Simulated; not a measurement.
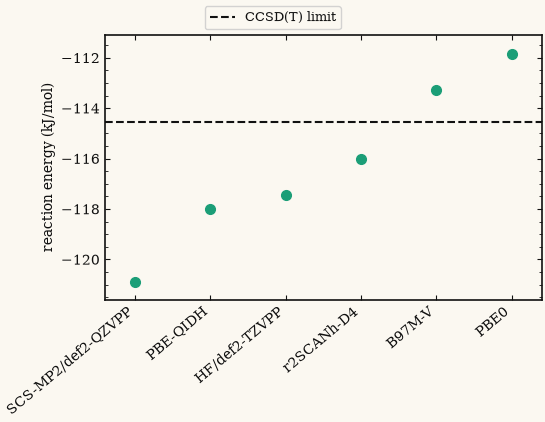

Electronic reaction energy of C₂H₉BSi (CB(C)[SiH3]) + H₂S (S) → C₂H₇BS (CB(C)S) + SiH₄ ([SiH4]) (SMILES in brackets) at several levels (functionals in def2-TZVPP unless a basis is named), isolated molecules at PBE0-D4 triple-zeta geometries, minima by their frequencies, no zero-point or thermal terms. The line is frozen-core CCSD(T) at the basis limit (MP2 extrapolated from triple and quadruple zeta, plus CCSD(T) less MP2 in a smaller set). PBE-QIDH holds a correlation term that converges slowly with the basis, so part of the distance to the limit is basis error. No dispersion term is added to PBE-QIDH and PBE0. The distance of SCS-MP2/def2-QZVPP to the limit includes basis error.

> What do zero-point energy and temperature add?

Zero-point change 6.7 kJ/mol; at 298.15 K and 1 bar the CCSD(T) limit plus thermal terms gives an enthalpy of reaction of −110.9 and a free energy of −102.2 kJ/mol (harmonic PBE0-D4 modes, ideal gas).

> What range do the values span, the line included?

From −120.9 kJ/mol (SCS-MP2/def2-QZVPP) to −111.8 kJ/mol (PBE0).
